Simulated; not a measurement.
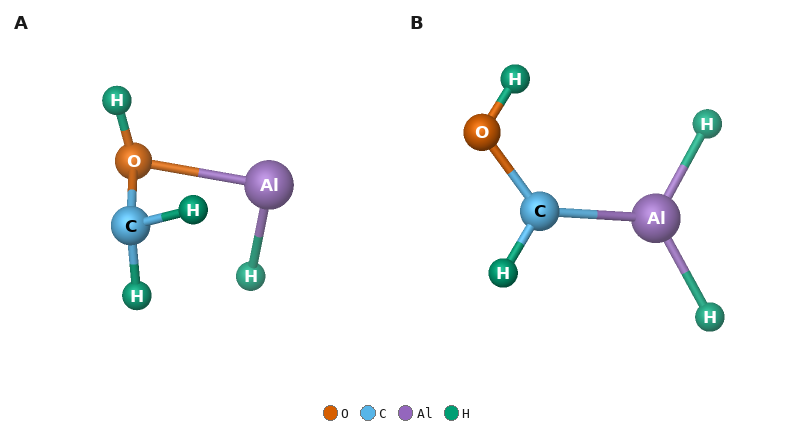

2 stationary structures of one formula. The species has charge −1 and is a spin singlet. Geometries: PBE0-D4/def2-TZVPD. Electronic energies: RHF-CCSD(T) (frozen core)/def2-TZVPPD, without zero-point energy. No frequency run is at hand to confirm each as a minimum. Each is one conformer, not always the lowest.

> Which structure is the most stable?

B is lowest (Cs); A lies 78.3 kJ/mol above it (C1).

Of two timed runs behind this (CCSD(T)/def2-TZVPPD; inputs of 7 atoms), the shorter needed 41 s of wall time and the longer 42 s, on 2 threads of Arm Neoverse V2. The hosts were shared with other jobs. The program was a development build.
